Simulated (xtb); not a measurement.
# CH6AlNSi (SMILES C[SiH]1[NH][AlH]1) at GFN1-xTB, part 2 of 2

xtb 6.7.1 later snapshot. The steps go on from the part before.

### 3 The doublet cation at the same level

xtb.inp reads:

```
$cube
   step=0.4
$write
   density=true
   spin density=true
$end
```

input.xyz reads:

```xyz
10

C     -1.60567     0.26082    -0.36734
Si     0.04126    -0.69920    -0.18804
N      1.17918    -0.00058     1.08258
Al     2.19836     0.26168    -0.37398
H     -2.19062    -0.12055    -1.19946
H     -2.21953     0.18273     0.52689
H     -1.42270     1.31675    -0.54794
H     -0.37890    -2.09011     0.13413
H      0.92697     0.05393     2.06494
H      3.47167     0.83453    -1.13178
```

The run is started by

```console
$ xtb input.xyz --sp --gfn 1 -I xtb.inp -c 1 -u 1 --parallel 1 > xtb.out
```

What it wrote:

```text
* xtb version 6.7.1
   ID    Z sym.   atoms
    1    6 C      1
    2   14 Si     2
    3    7 N      3
    4   13 Al     4
    5    1 H      5-10

           -------------------------------------------------
          |                Calculation Setup                |
           -------------------------------------------------

          program call               : xtb input.xyz --sp --gfn 1 -I xtb.inp -c 1 -u 1 --parallel 1
          coordinate file            : input.xyz
          omp threads                :                     1

           -------------------------------------------------
          |                 G F N 1 - x T B                 |
           -------------------------------------------------

      * Hamiltonian:
        H0-scaling (s, p, d)           1.850000    2.250000    2.000000
        zeta-weighting                 0.000000
      * Dispersion:
        s8                             2.400000
        a1                             0.630000
        a2                             5.000000
        s9                             0.000000
      * Repulsion:
        kExp                           1.500000
        rExp                           1.000000
      * Coulomb:
        alpha                          2.000000
        third order                    atomic
        anisotropic                    false
      * Halogen bond correction:
        rad-scale                      1.300000
        damping                        0.440000

          ...................................................
          :                      SETUP                      :
          :.................................................:
          :  # basis functions                  40          :
          :  # atomic orbitals                  38          :
          :  # shells                           22          :
          :  # electrons                        21          :
          :  # halogen bonds                     0          :
          :  max. iterations                   250          :
          :  Hamiltonian                  GFN1-xTB          :
          :  restarted?                      false          :
          :  GBSA solvation                  false          :
          :  PC potential                    false          :
          :  electronic temp.          300.0000000     K    :
          :  accuracy                    1.0000000          :
          :  -> integral cutoff          0.2500000E+02      :
          :  -> integral neglect         0.1000000E-07      :
          :  -> SCF convergence          0.1000000E-05 Eh   :
          :  -> wf. convergence          0.2000000E-04 e    :
          :  Broyden damping             0.4000000          :
          :  net charge                          1          :
          :  unpaired electrons                  1          :
          ...................................................

 iter      E             dE          RMSdq      gap      omega  full diag
   1    -11.2833841 -0.112834E+02  0.715E+00    3.03       0.0  T
   2    -11.3046892 -0.213052E-01  0.404E+00    2.99       1.0  T
   3    -11.3036533  0.103599E-02  0.741E-01    3.00       1.0  T
   4    -11.3047337 -0.108045E-02  0.288E-01    2.98       1.0  T
   5    -11.3056198 -0.886093E-03  0.101E-01    2.99       1.0  T
   6    -11.3057226 -0.102758E-03  0.325E-02    2.98       1.0  T
   7    -11.3057331 -0.105771E-04  0.813E-03    2.98       3.9  T
   8    -11.3057337 -0.583380E-06  0.678E-04    2.98      46.6  T
   9    -11.3057337 -0.218463E-08  0.313E-04    2.98     101.1  T
  10    -11.3057337 -0.744706E-09  0.831E-05    2.98     380.6  T
  11    -11.3057337 -0.794991E-10  0.509E-05    2.98     621.1  T

   *** convergence criteria satisfied after 11 iterations ***

         #    Occupation            Energy/Eh            Energy/eV
      -------------------------------------------------------------
         1        2.0000           -0.8966747             -24.3998
       ...           ...                  ...                  ...
         5        2.0000           -0.6776334             -18.4393
         6        2.0000           -0.6748756             -18.3643
         7        2.0000           -0.6640856             -18.0707
         8        2.0000           -0.6183919             -16.8273
         9        2.0000           -0.6096025             -16.5881
        10        2.0000           -0.5863013             -15.9541
        11        1.0000           -0.5491167             -14.9422 (HOMO)
        12                         -0.4394300             -11.9575 (LUMO)
        13                         -0.3837234             -10.4416
        14                         -0.3498689              -9.5204
        15                         -0.3251610              -8.8481
        16                         -0.2876021              -7.8261
       ...                                ...                  ...
        38                          1.7848334              48.5678
      -------------------------------------------------------------
                  HL-Gap            0.1096866 Eh            2.9847 eV
             Fermi-level           -0.5309912 Eh          -14.4490 eV

 SCC (total)                   0 d,  0 h,  0 min,  0.013 sec
 SCC setup                      ...        0 min,  0.000 sec (  0.835%)
 Dispersion                     ...        0 min,  0.000 sec (  0.339%)
 classical contributions        ...        0 min,  0.000 sec (  0.083%)
 integral evaluation            ...        0 min,  0.003 sec ( 21.394%)
 iterations                     ...        0 min,  0.005 sec ( 34.660%)
 molecular gradient             ...        0 min,  0.005 sec ( 40.584%)
 printout                       ...        0 min,  0.000 sec (  1.987%)

         :::::::::::::::::::::::::::::::::::::::::::::::::::::
         ::                     SUMMARY                     ::
         :::::::::::::::::::::::::::::::::::::::::::::::::::::
         :: total energy             -11.194437291669 Eh    ::
         :: gradient norm              0.058325789843 Eh/a0 ::
         :: HOMO-LUMO gap              2.984725424099 eV    ::
         ::.................................................::
         :: SCC energy               -11.305733723837 Eh    ::
         :: -> electrostatic           0.102484357260 Eh    ::
         :: repulsion energy           0.114392069399 Eh    ::
         :: dispersion energy         -0.003095637231 Eh    ::
         :: halogen bond corr.         0.000000000000 Eh    ::
         :: add. restraining           0.000000000000 Eh    ::
         :: total charge               1.000000000000 e     ::
         :::::::::::::::::::::::::::::::::::::::::::::::::::::

           -------------------------------------------------
          |                Property Printout                |
           -------------------------------------------------

    * Orbital Energies and Occupations

         #    Occupation            Energy/Eh            Energy/eV
      -------------------------------------------------------------
         1        2.0000           -0.8966747             -24.3998
         2        2.0000           -0.7984726             -21.7275
         3        2.0000           -0.7538323             -20.5128
         4        2.0000           -0.7087352             -19.2857
         5        2.0000           -0.6776334             -18.4393
         6        2.0000           -0.6748756             -18.3643
         7        2.0000           -0.6640856             -18.0707
         8        2.0000           -0.6183919             -16.8273
         9        2.0000           -0.6096025             -16.5881
        10        2.0000           -0.5863013             -15.9541
        11        1.0000           -0.5491167             -14.9422 (HOMO)
        12                         -0.4394300             -11.9575 (LUMO)
        13                         -0.3837234             -10.4416
        14                         -0.3498689              -9.5204
        15                         -0.3251610              -8.8481
        16                         -0.2876021              -7.8261
        17                         -0.2836169              -7.7176
        18                         -0.2579222              -7.0184
        19                         -0.2434028              -6.6233
        20                         -0.2333812              -6.3506
        21                         -0.2304891              -6.2719
        22                         -0.2204212              -5.9980
       ...                                ...                  ...
        38                          1.7848334              48.5678
      -------------------------------------------------------------
                  HL-Gap            0.1096866 Eh            2.9847 eV
             Fermi-level           -0.5309912 Eh          -14.4490 eV

  Mulliken/CM5 charges         n(s)   n(p)   n(d)
     1     -0.16158 -0.27353   1.014  3.148  0.000
     2      0.48782  0.37418   1.342  1.415  0.755
     3     -0.49134 -0.75648   1.485  4.006  0.000
     4      0.58881  0.56767   1.294  0.854  0.263
     5      0.09033  0.14488   0.910  0.000  0.000
     6      0.10064  0.15520   0.899  0.000  0.000
     7      0.08315  0.13840   0.917  0.000  0.000
     8      0.01024  0.09295   0.990  0.000  0.000
     9      0.27811  0.46917   0.722  0.000  0.000
    10      0.01383  0.08754   0.986  0.000  0.000

Wiberg/Mayer (AO) data.
largest (>0.10) Wiberg bond orders for each atom

 ---------------------------------------------------------------------------
     #   Z sym  total        # sym  WBO       # sym  WBO       # sym  WBO
 ---------------------------------------------------------------------------
     1   6      3.975 --     2      1.045     5      0.922     7      0.921
                             6      0.909
     2  14      4.048 --     3      1.245     1      1.045     8      0.839
                             4      0.639
     3   7      3.292 --     2      1.245     4      1.029     9      0.831
     4  13      2.635 --     3      1.029    10      0.812     2      0.639
     5   1      0.988 --     1      0.922
     6   1      0.986 --     1      0.909
     7   1      0.993 --     1      0.921
     8   1      0.995 --     2      0.839
     9   1      0.916 --     3      0.831
    10   1      0.989 --     4      0.812
 ---------------------------------------------------------------------------

Topologies differ in total number of bonds
Writing topology from bond orders to xtbtopo.mol

 dipole moment from electron density (au)
     X       Y       Z
   1.7369  -0.1129  -0.8179  total (Debye):    4.888

 cube_pthr     :   0.050
 cube_step     :   0.400
 cube_boundoffset     :   3.000
 non-zero P (%):   5.610   nmat:      46
 Grid Boundaries (x y z) :
   9.5605054950610437        5.4882968745939653        6.9021710637737321
  -7.1943038253788059       -6.9497354703304293       -5.2666508974372332
 Total # of points       41664
 writing spindensity.cub
 N    (numint) :  0.377
cpu  time for cube

 cube_pthr     :   0.050
 cube_step     :   0.400
 cube_boundoffset     :   3.000
 non-zero P (%):  21.707   nmat:     178
 Grid Boundaries (x y z) :
   9.5605054950610437        5.4882968745939653        6.9021710637737321
  -7.1943038253788059       -6.9497354703304293       -5.2666508974372332
 Total # of points       41664
 writing density.cub
 N    (numint) : 12.534
cpu  time for cube

           -------------------------------------------------
          | TOTAL ENERGY              -11.194437291669 Eh   |
          | GRADIENT NORM               0.058325789843 Eh/α |
          | HOMO-LUMO GAP               2.984725424099 eV   |
           -------------------------------------------------

------------------------------------------------------------------------
------------------------------------------------------------------------
 total:
 * wall-time:     0 d,  0 h,  0 min,  1.976 sec
 *  cpu-time:     0 d,  0 h,  0 min,  1.975 sec
 * ratio c/w:     1.000 speedup
 SCF:
 * wall-time:     0 d,  0 h,  0 min,  0.013 sec
 *  cpu-time:     0 d,  0 h,  0 min,  0.013 sec
 * ratio c/w:     0.997 speedup
```

Standard error:

```text
normal termination of xtb
```

It took 2 s on 1 thread of Arm Neoverse N1, shared host.

Atomic charges (e):

```tsv
atom	Mulliken
C1	-0.162
Si2	+0.488
N3	-0.491
Al4	+0.589
H5	+0.090
H6	+0.101
H7	+0.083
H8	+0.010
H9	+0.278
H10	+0.014
```

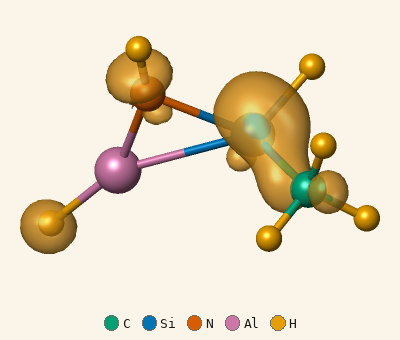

Spin density, surfaces at ±0.03 e/Å³.

### 4 Outcome

This closing draws on all 2 parts.

Level: GFN1-xTB.

```
                                          quantity         value
                    singlet CH6AlNSi: total energy  -11.64689 Eh
                   singlet CH6AlNSi: dipole moment        1.03 D
                     singlet CH6AlNSi: HOMO energy      -9.71 eV
                     singlet CH6AlNSi: LUMO energy      -6.73 eV
                   singlet CH6AlNSi: HOMO–LUMO gap       2.99 eV
               singlet CH6AlNSi: dispersion energy  -8.13 kJ/mol
                      doublet cation: total energy  -11.19444 Eh
       doublet cation: HOMO energy (partly filled)     -14.94 eV
                       doublet cation: LUMO energy     -11.96 eV
                 doublet cation: dispersion energy  -8.13 kJ/mol
vertical ionisation energy (to the doublet cation)     12.312 eV
```

What this shows: Removing an electron at fixed nuclei costs 12.31 eV (284 kcal/mol). xTB total energies overstate such differences by several eV unless an empirical shift is taken off; none is applied here.
